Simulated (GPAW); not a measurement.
## Geometry or basis: what sets the conductance of a Pd chain with two C atoms in line

How well does a Pd chain with two C atoms in line conduct once its atoms have relaxed, and how much do cheaper levels lose?

Method: GPAW LCAO, PAW setups; relaxation of the junction within the symmetry of its start, lead ends held, in the first sound run; inputs show where later runs differ, in GPAW 26.7.0.

## (1) The structure

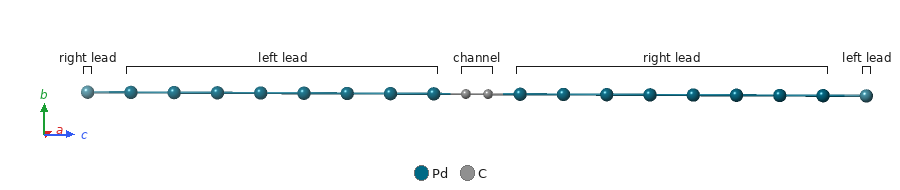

The cell as given, from the side, with the c axis across the page (palladium blue, carbon grey). Some periodic images of atoms are drawn too.

The cell holds 18 atoms: 16 Pd and 2 C. Cell: a = 9.000 Å, b = 9.000 Å, c = 42.497 Å, α = 90.0°, β = 90.0°, γ = 90.0°. Regions: left lead, 8 atoms (8 Pd); channel, 2 atoms (2 C); right lead, 8 atoms (8 Pd). Vacuum lies along a and b. The structure is stacked along c, and the current runs across the ab planes.

## (2) Relaxation

Transmission follows bond lengths closely, so the atoms between the held lead ends are relaxed first, within whatever symmetry the start has.

File run.py:

```python
import json
from ase import Atoms
from ase.constraints import FixAtoms
from ase.optimize import BFGS
from gpaw import GPAW, FermiDirac

device = Atoms(
    ['Pd', 'Pd', 'Pd', 'Pd', 'Pd', 'Pd', 'Pd', 'Pd', 'C', 'C', 'Pd', 'Pd', 'Pd', 'Pd', 'Pd', 'Pd', 'Pd', 'Pd'],
    positions=[
        [4.50000, 4.50000, 1.25000],
        [4.50000, 4.50000, 3.75000],
        [4.50000, 4.50000, 6.25000],
        [4.50000, 4.50000, 8.75000],
        [4.50000, 4.50000, 11.25000],
        [4.50000, 4.50000, 13.75000],
        [4.50000, 4.50000, 16.25000],
        [4.50000, 4.50000, 18.75000],
        [4.50000, 4.50000, 20.60850],
        [4.50000, 4.50000, 21.88850],
        [4.50000, 4.50000, 23.74700],
        [4.50000, 4.50000, 26.24700],
        [4.50000, 4.50000, 28.74700],
        [4.50000, 4.50000, 31.24700],
        [4.50000, 4.50000, 33.74700],
        [4.50000, 4.50000, 36.24700],
        [4.50000, 4.50000, 38.74700],
        [4.50000, 4.50000, 41.24700]],
    cell=[[9.0, 0.0, 0.0], [0.0, 9.0, 0.0], [0.0, 0.0, 42.497]],
    pbc=True)

device.set_constraint(FixAtoms([0, 1, 2, 3, 4, 5, 6, 11, 12, 13, 14, 15, 16, 17]))
device.calc = GPAW(mode='lcao', basis='dzp', xc='PBE', h=0.18,
                   kpts={'size': (1, 1, 2), 'gamma': True},
                   symmetry={'tolerance': 1e-3, 'extra_ids': [1, 1, 1, 1, 1, 1, 1, 0, 0, 0, 0, 1, 1, 1, 1, 1, 1, 1]},
                   occupations=FermiDirac(0.1), maxiter=250,
                   mixer=dict(beta=0.1, nmaxold=8, weight=100.0),
                   convergence=dict(density=0.0001), txt='relax.txt')
path = []
opt = BFGS(device, maxstep=0.15)
opt.attach(lambda: path.append((device.get_potential_energy(), device.positions.tolist(), device.get_forces().tolist())))
relaxed = bool(opt.run(fmax=0.05, steps=50))
json.dump(dict(relaxed=relaxed, path=path, positions=device.positions.tolist(), moments=device.get_magnetic_moments().tolist(),
               forces=device.get_forces(apply_constraint=False).tolist()), open('result.json', 'w'))
```

Command:

```sh
$ OMP_NUM_THREADS=1 OPENBLAS_NUM_THREADS=1 python run.py
```

Log:

```text
Step          Energy          fmax
BFGS:    0      -26.813443        0.824657
BFGS:    1      -26.825107        0.553677
BFGS:    2      -26.833911        0.249939
BFGS:    3      -26.836532        0.003739
```

It took 17 min on 1 thread of Intel Xeon Platinum 8375C at 2.90GHz (Ice Lake), shared host; peak memory 2.3 GiB.

Relaxation path:

| step | energy less that of the first step (eV) | largest force (eV/Å) |
| --- | --- | --- |
| 1 | 0.0000 | 0.8247 |
| 2 | -0.0148 | 0.5537 |
| 3 | -0.0233 | 0.2499 |
| 4 | -0.0261 | 0.0037 |

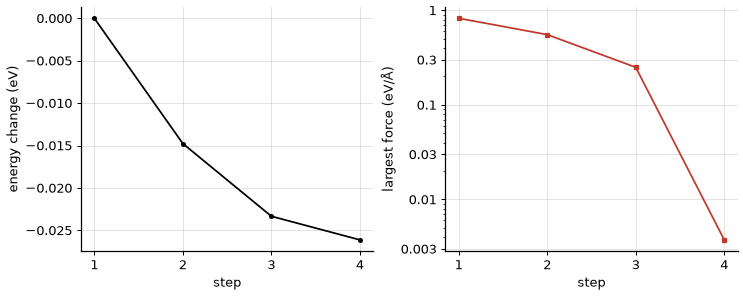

Energy and largest force along the relaxation.

The atoms that moved most (Å):

| atom | dx | dy | dz | length |
| --- | --- | --- | --- | --- |
| Pd8 | 0.000 | 0.000 | -0.027 | 0.027 |
| Pd11 | 0.000 | 0.000 | 0.027 | 0.027 |
| C9 | 0.000 | 0.000 | -0.009 | 0.009 |
| C10 | 0.000 | 0.000 | 0.009 | 0.009 |

The relaxation lowered the energy of the cell by 0.0261 eV (energies extrapolated to zero smearing; the optimiser's log prints free energies). The largest force left on a free atom is 0.0037 eV/Å.

## (3) GPAW, dzp

Localised orbitals split the wire into layers that couple to their neighbours alone, which is what the Green's function method needs; double zeta with polarisation is the usual level for numbers.

This step: GPAW LCAO, PAW setups; Landauer transmission from Green's functions with principal layers (ASE), zero bias (GPAW 26.7.0).

File run.py:

```python
import json
import numpy as np
from ase import Atoms
from ase.transport.calculators import TransportCalculator
from gpaw import GPAW, FermiDirac
from gpaw.lcao.tools import get_lcao_hamiltonian
from scipy.linalg import eigh

# The junction with lead layers at both ends, along the third cell vector
device = Atoms(
    ['Pd', 'Pd', 'Pd', 'Pd', 'Pd', 'Pd', 'Pd', 'Pd', 'C', 'C', 'Pd', 'Pd', 'Pd', 'Pd', 'Pd', 'Pd', 'Pd', 'Pd'],
    positions=[
        [4.50000, 4.50000, 1.25000],
        [4.50000, 4.50000, 3.75000],
        [4.50000, 4.50000, 6.25000],
        [4.50000, 4.50000, 8.75000],
        [4.50000, 4.50000, 11.25000],
        [4.50000, 4.50000, 13.75000],
        [4.50000, 4.50000, 16.25000],
        [4.50000, 4.50000, 18.72251],
        [4.50000, 4.50000, 20.59930],
        [4.50000, 4.50000, 21.89770],
        [4.50000, 4.50000, 23.77449],
        [4.50000, 4.50000, 26.24700],
        [4.50000, 4.50000, 28.74700],
        [4.50000, 4.50000, 31.24700],
        [4.50000, 4.50000, 33.74700],
        [4.50000, 4.50000, 36.24700],
        [4.50000, 4.50000, 38.74700],
        [4.50000, 4.50000, 41.24700]],
    cell=[[9.0, 0.0, 0.0], [0.0, 9.0, 0.0], [0.0, 0.0, 42.497]],
    pbc=True)

# One principal layer of the lead: the first 5 atoms of the device
lead = Atoms(
    ['Pd', 'Pd', 'Pd', 'Pd', 'Pd'],
    positions=[
        [4.50000, 4.50000, 1.25000],
        [4.50000, 4.50000, 3.75000],
        [4.50000, 4.50000, 6.25000],
        [4.50000, 4.50000, 8.75000],
        [4.50000, 4.50000, 11.25000]],
    cell=[[9.0, 0.0, 0.0], [0.0, 9.0, 0.0], [0.0, 0.0, 12.5]],
    pbc=True)

settings = dict(mode='lcao', basis='dzp', xc='PBE', h=0.2,
                occupations=FermiDirac(0.1), maxiter=250,
                mixer=dict(beta=0.1, nmaxold=8, weight=100.0),
                convergence=dict(density=0.0001))
energies = np.arange(-2, 2 + 1e-9, 0.025)
eta = 0.0001
n1, n2 = 1, 1
# k and -k transmit alike, so half of the mesh across the current serves
mesh = [(i, j) for i in range(n1) for j in range(n2) if (i, j) <= (-i % n1, -j % n2)]
weights = np.array([1 if (i, j) == (-i % n1, -j % n2) else 2 for i, j in mesh]) / (n1 * n2)

# [... helper functions left out ...]
fermi_lead = ground_state(lead, (1, 1, 9), 'lead.txt')
fermi_device = ground_state(device, (1, 1, 2), 'device.txt')
# [... loop over the mesh left out, but for ...]
        # Shift the lead onto the potential of the device's first layer
        shift = ((H[:, 0, 0] - H0[:, 0, 0]) / S0[0, 0]).real.mean()
# [...]
kT = 8.617333e-5 * 300
bias = [0.1, 0.2, 0.5, 1.0, 1.5, 2.0]
# [... integrals and printing left out ...]
```

Log:

```text
basis functions: device 458, principal layer 135
Fermi level: lead -4.0202 eV, device -4.1338 eV; lead shifted by 0.0005 eV
largest coupling past the next layer 1.07e-04 eV, largest misfit of the first layer 0.041 eV
  E-E_F (eV)   T (one spin)  [channel counts left out]
    -2.000    1.6572e+00
    -1.975    1.7020e+00
    -1.950    1.7410e+00
    -1.925    1.7738e+00
    -1.900    1.8054e+00
    -1.875    1.8236e+00
    -1.850    1.8390e+00
    -1.825    1.8493e+00
    -1.800    1.8549e+00
    -1.775    1.8560e+00
    -1.750    1.8531e+00
    -1.725    1.8465e+00
    -1.700    1.8366e+00
    -1.675    1.8237e+00
    -1.650    1.8082e+00
    -1.625    1.7903e+00
[...]
1.825    3.8836e-02
     1.850    3.8481e-02
     1.875    3.8137e-02
     1.900    3.7802e-02
     1.925    3.7476e-02
     1.950    3.7159e-02
     1.975    3.6850e-02
     2.000    3.6549e-02
conductance at 300 K: 2.7424 G0 a cell; thermopower 6.1 uV/K
current from the zero-bias T(E) at 0.1 V: 21.061 uA
current from the zero-bias T(E) at 0.2 V: 40.714 uA
current from the zero-bias T(E) at 0.5 V: 85.537 uA
current from the zero-bias T(E) at 1.0 V: 141.29 uA
current from the zero-bias T(E) at 1.5 V: 183.21 uA
current from the zero-bias T(E) at 2.0 V: 213.73 uA
```

Wall time 6.6 min (1 thread); peak memory 1.7 GiB.

This step gave:

| Quantity | Value |
| --- | --- |
| conductance | 2.742 G₀ |
| largest coupling past the next principal layer | 1.07e-4 eV |
| largest misfit of the first principal layer | 0.04054 eV |
| shift that aligns the lead | 4.72e-4 eV |
| basis functions of the junction | 458 |
| basis functions of a principal layer | 135 |
| transmission at the Fermi level (one spin) | 2.789 |

One spin. The transmission, zone mean by energy, zero at the Fermi level:

| energy (eV) | transmission, zone mean |
| --- | --- |
| -2.0000 | 1.66 |
| -1.7500 | 1.85 |
| -1.5000 | 1.68 |
| -1.2500 | 1.43 |
| -1.0000 | 1.37 |
| -0.7500 | 1.68 |
| -0.5000 | 2.40 |
| -0.2500 | 2.61 |
| -0.0500 | 2.80 |
| 0.0000 | 2.79 |
| 0.2500 | 0.753 |
| 0.5000 | 0.207 |
| 0.7500 | 0.0967 |
| 1.0000 | 0.0652 |
| 1.2500 | 0.0519 |
| 1.5000 | 0.0447 |
| 1.7500 | 0.0400 |
| 2.0000 | 0.0365 |

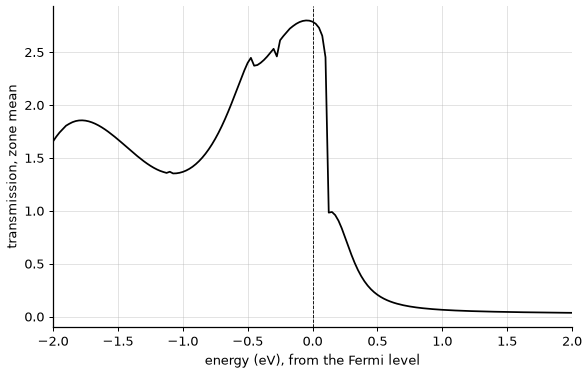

Transmission, zone mean against energy.

Not self-consistent under bias; the bias window is split evenly. Current through one cell, from the zero-bias transmission against bias:

```
bias (V)  current through one cell, from the zero-bias transmission (μA)
   0.100                                                            21.1
   0.200                                                            40.7
   0.500                                                            85.5
   1.000                                                             141
   1.500                                                             183
   2.000                                                             214
```

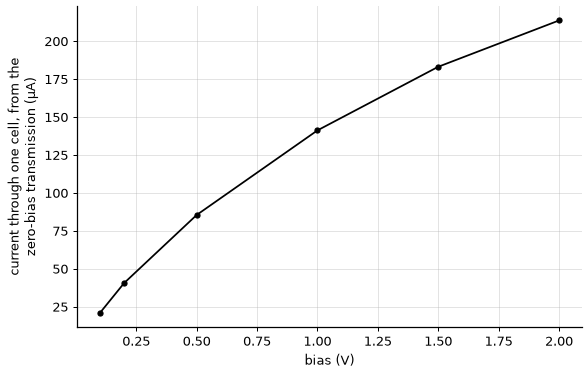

Current through one cell, from the zero-bias transmission against bias.

Transmission of the three most open eigenchannels against energy, zero at the Fermi level:

```csv
energy (eV),channel 1,channel 2,channel 3
-2.0000,0.751,0.751,0.155
-1.7500,0.851,0.851,0.151
-1.5000,0.760,0.760,0.155
-1.2500,0.624,0.624,0.179
-1.0000,0.560,0.560,0.250
-0.7500,0.614,0.614,0.454
-0.5000,0.899,0.750,0.750
-0.2500,0.888,0.888,0.836
0.0000,0.962,0.913,0.913
0.2500,0.753,3.1e-7,5.4e-12
0.5000,0.207,3.2e-7,0
0.7500,0.0967,3.3e-7,0
1.0000,0.0652,3.4e-7,0
1.2500,0.0519,3.5e-7,0
1.5000,0.0447,3.6e-7,0
1.7500,0.0400,3.7e-7,0
2.0000,0.0365,3.8e-7,0
```

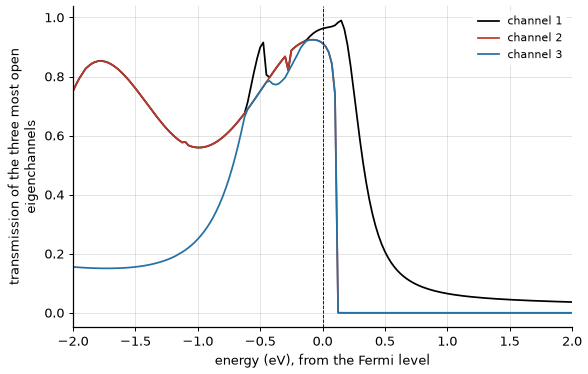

Transmission of the three most open eigenchannels, plotted against energy.

Couplings past the next layer reach 1.1e-4 eV, small enough to drop; the matrix elements of the cell's first layer differ from the bulk lead's by up to 0.041 eV. That layer keeps its own values in the calculation, and only beyond it is the lead taken as perfect. The Fermi levels of lead and junction count from different zeros of potential, one for each periodic cell; with both set to zero, the small remaining shift is what aligns them. By hand: G = 2.742 × 77.48 μS = 212 μS, a resistance of 4.71 kΩ; at 0.1 V a linear junction would pass 21.2 μA, and the integral over the bias window gives 21.1 μA.

## (4) GPAW, szp: basis = "szp(dzp)"

One radial function a shell plus polarisation makes the matrices smaller; the question is what that costs.

Edit run.py of step 3 so:

```diff
@@ -45,3 +45,3 @@
 
-settings = dict(mode='lcao', basis='dzp', xc='PBE', h=0.2,
+settings = dict(mode='lcao', basis='szp(dzp)', xc='PBE', h=0.2,
                 occupations=FermiDirac(0.1), maxiter=250,
```

Log:

```text
basis functions: device 258, principal layer 75
Fermi level: lead -4.1832 eV, device -4.3711 eV; lead shifted by -0.0003 eV
largest coupling past the next layer 1.09e-04 eV, largest misfit of the first layer 0.028 eV
  E-E_F (eV)   T (one spin)  [channel counts left out]
    -2.000    1.2800e+00
    -1.975    1.3175e+00
    -1.950    1.3504e+00
    -1.925    1.3784e+00
    -1.900    1.4013e+00
    -1.875    1.4193e+00
    -1.850    1.4322e+00
    -1.825    1.4404e+00
    -1.800    1.4439e+00
    -1.775    1.4430e+00
    -1.750    1.4380e+00
    -1.725    1.4293e+00
    -1.700    1.4172e+00
    -1.675    1.4020e+00
    -1.650    1.3843e+00
    -1.625    1.3645e+00
[...]
1.825    4.0500e-02
     1.850    4.0296e-02
     1.875    4.0098e-02
     1.900    3.9904e-02
     1.925    3.9716e-02
     1.950    3.9533e-02
     1.975    3.9355e-02
     2.000    3.9181e-02
conductance at 300 K: 2.3894 G0 a cell; thermopower 35.57 uV/K
current from the zero-bias T(E) at 0.1 V: 17.857 uA
current from the zero-bias T(E) at 0.2 V: 33.638 uA
current from the zero-bias T(E) at 0.5 V: 76.007 uA
current from the zero-bias T(E) at 1.0 V: 131.14 uA
current from the zero-bias T(E) at 1.5 V: 168.02 uA
current from the zero-bias T(E) at 2.0 V: 193.29 uA
```

Elapsed: 4 min, on 1 thread; peak memory 1.6 GiB.

This step gave:

- conductance: 2.389 G₀
- largest coupling past the next principal layer: 1.09e-4 eV
- largest misfit of the first principal layer: 0.02754 eV
- shift that aligns the lead: -3.03e-4 eV
- basis functions of the junction: 258
- basis functions of a principal layer: 75
- transmission at the Fermi level (one spin): 2.774

One spin. Table of transmission, zone mean by energy, zero at the Fermi level:

| energy (eV) | transmission, zone mean |
| --- | --- |
| -2.0000 | 1.28 |
| -1.8000 | 1.44 |
| -1.7500 | 1.44 |
| -1.5000 | 1.25 |
| -1.2500 | 1.07 |
| -1.0000 | 1.10 |
| -0.7500 | 1.43 |
| -0.5000 | 2.20 |
| -0.2500 | 2.73 |
| -0.0750 | 2.84 |
| 0.0000 | 2.77 |
| 0.2500 | 0.631 |
| 0.5000 | 0.166 |
| 0.7500 | 0.0805 |
| 1.0000 | 0.0571 |
| 1.2500 | 0.0482 |
| 1.5000 | 0.0439 |
| 1.7500 | 0.0411 |
| 2.0000 | 0.0392 |

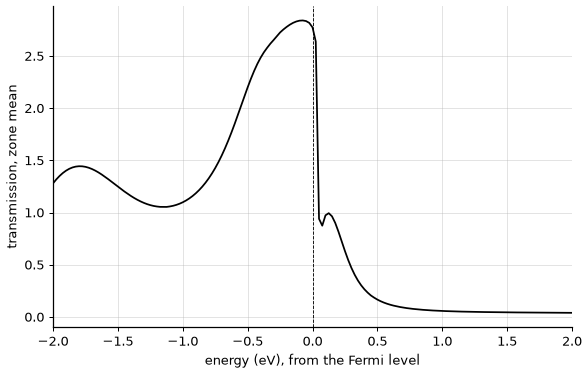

Transmission, zone mean against energy.

Not self-consistent under bias; the bias window is split evenly. Current through one cell, from the zero-bias transmission against bias:

| bias (V) | current through one cell, from the zero-bias transmission (μA) |
| --- | --- |
| 0.100 | 17.9 |
| 0.200 | 33.6 |
| 0.500 | 76.0 |
| 1.000 | 131 |
| 1.500 | 168 |
| 2.000 | 193 |

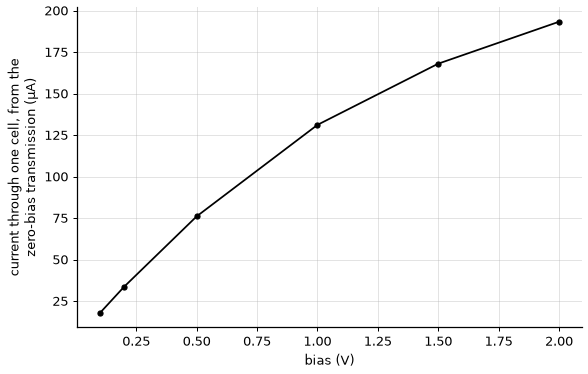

Current through one cell, from the zero-bias transmission against bias.

The transmission of the three most open eigenchannels by energy, zero at the Fermi level:

```csv
energy (eV),channel 1,channel 2,channel 3
-2.000,0.560,0.560,0.160
-1.800,0.643,0.643,0.157
-1.600,0.591,0.591,0.161
-1.400,0.492,0.492,0.175
-1.200,0.426,0.426,0.206
-1.000,0.413,0.413,0.272
-0.800,0.457,0.457,0.414
-0.600,0.713,0.569,0.569
-0.400,0.991,0.747,0.747
-0.200,0.993,0.893,0.893
0.000,0.971,0.902,0.902
0.200,0.816,1.1e-8,0
0.400,0.265,1.1e-8,0
0.600,0.116,1.1e-8,0
0.800,0.0735,1.1e-8,0
1.000,0.0571,1.1e-8,0
1.200,0.0495,1.1e-8,0
1.400,0.0453,1.1e-8,0
1.600,0.0426,1.1e-8,0
1.800,0.0407,1.1e-8,0
2.000,0.0392,1.1e-8,0
```

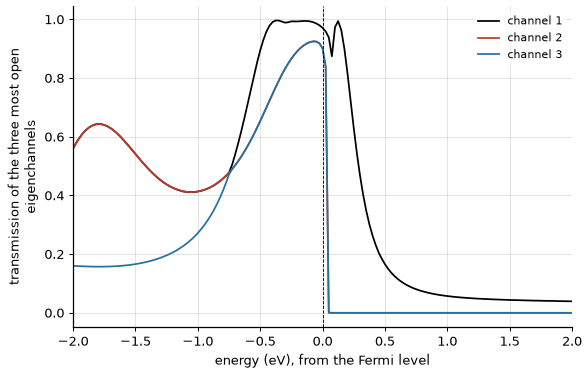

Transmission of the three most open eigenchannels against energy.

The conductance, 2.39 G₀, lies 13 % below that of the dzp run.

## (5) Minimal basis

One function for each valence shell of the setup, as for a first survey of a large system.

Edit run.py of step 4 so:

```diff
@@ -45,3 +45,3 @@
 
-settings = dict(mode='lcao', basis='szp(dzp)', xc='PBE', h=0.2,
+settings = dict(mode='lcao', basis='sz(dzp)', xc='PBE', h=0.2,
                 occupations=FermiDirac(0.1), maxiter=250,
```

Log:

```text
basis functions: device 200, principal layer 60
Fermi level: lead -4.1979 eV, device -4.3951 eV; lead shifted by 0.0001 eV
largest coupling past the next layer 1.09e-04 eV, largest misfit of the first layer 0.030 eV
  E-E_F (eV)   T (one spin)  channels
    -2.000    1.4161e+00    3.0000
    -1.975    1.4611e+00    3.0000
    -1.950    1.5012e+00    3.0000
[...]
1.975    5.3103e-02    1.0000
     2.000    5.3259e-02    1.0000
conductance at 300 K: 2.698 G0 a cell; thermopower 21.79 uV/K
current from the zero-bias T(E) at 0.1 V: 20.259 uA
current from the zero-bias T(E) at 0.2 V: 37.702 uA
current from the zero-bias T(E) at 0.5 V: 82.215 uA
current from the zero-bias T(E) at 1.0 V: 140.9 uA
current from the zero-bias T(E) at 1.5 V: 180.72 uA
current from the zero-bias T(E) at 2.0 V: 208.91 uA
```

Elapsed: 2.9 min, on 1 thread; peak memory 1.6 GiB.

This step gave:

```
conductance                                             : 2.698 G₀
largest misfit of the first principal layer             : 0.03011 eV
shift that aligns the lead                              : 8.04e-5 eV
basis functions of the junction                         : 200
basis functions of a principal layer                    : 60
transmission at the Fermi level (one spin)              : 2.907
open channels of the lead at the Fermi level (one spin) : 4
```

One spin. The transmission, zone mean by energy, zero at the Fermi level:

```
energy (eV)  transmission, zone mean
    -2.0000                     1.42
    -1.7500                     1.63
    -1.5000                     1.45
    -1.2500                     1.23
    -1.0000                     1.25
    -0.7500                     1.58
    -0.5000                     2.35
    -0.2500                     2.84
    -0.0750                     2.94
     0.0000                     2.91
     0.2500                    0.726
     0.5000                    0.168
     0.7500                   0.0781
     1.0000                   0.0571
     1.2500                   0.0514
     1.5000                   0.0506
     1.7500                   0.0517
     2.0000                   0.0533
```

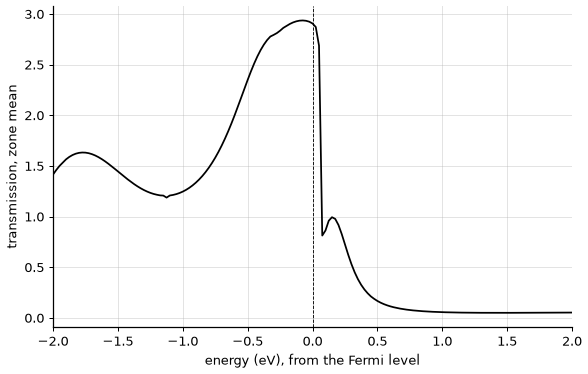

Transmission, zone mean, plotted against energy.

The conductance, 2.70 G₀, lies 1.6 % below that of the dzp run.

(Part 1 of 2 ends here.)

[Logs are printed without paths, hosts, clocks, repeated set-up lines and the standing remarks that a program may print on its own settings, such as how far it seeks lower states.]

[Hosts, paths, dates, database ids (printed as entryN), source tags and the programs' standing remarks are cut or masked in the printed files.]
